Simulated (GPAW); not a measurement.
# Where the electrons go in HfO₂

HfO₂, monoclinic, space group P2₁/c (No. 14); a = 5.163 Å, b = 5.219 Å, c = 5.343 Å and β = 99.6°. The map shows the electron density less that of free, spherical, neutral atoms set at the same places, in a plane through a Hf atom and its nearest O neighbour. It comes from a PBE density from GPAW (a 550 eV cutoff and 4 × 4 × 4 k-points). The geometry is the one relaxed with PBE. Red marks more electrons than in the free atoms, blue fewer; grey discs hide the 0.65 Å about each nucleus in or near the plane.

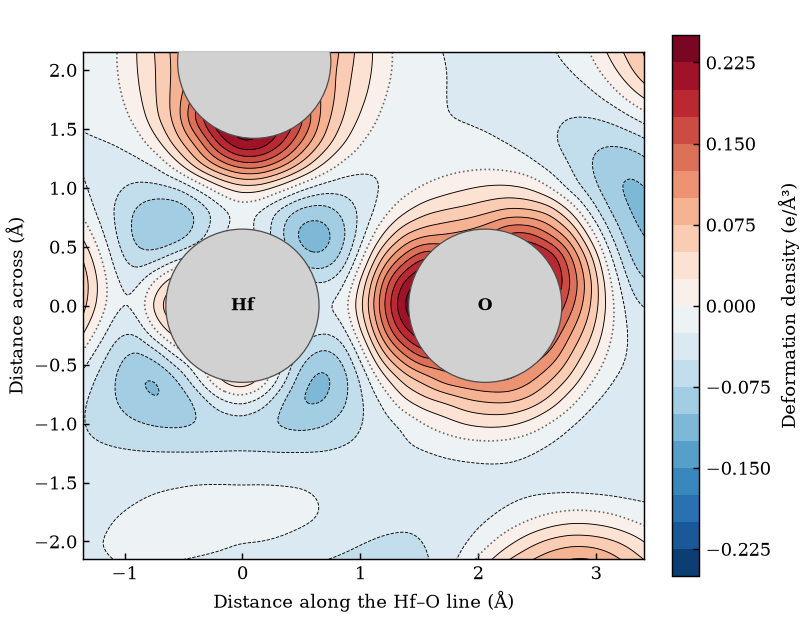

**Does electron density gather or thin out halfway between Hf and O?** It gathers: the map stands at 0.057 e/Å³ there.

**How far apart are Hf and O?** 2.06 Å, read along the horizontal axis.

Counted over the region closer to an atom than to any other, the charges are O −0.29 e and Hf +0.57 e (positive where electrons were lost). In the whole cell, more than half an ångström from the nuclei, the deformation density runs from −0.160 to 0.285 e/Å³.

Values given without a source come from calculations.

Measured cost: 72 s on 8 MPI ranks of Arm Neoverse N1, shared host (GPAW, SCF and density, PBE, HfO2, 12 atoms, k-mesh 4×4×4, cutoff 550 eV).
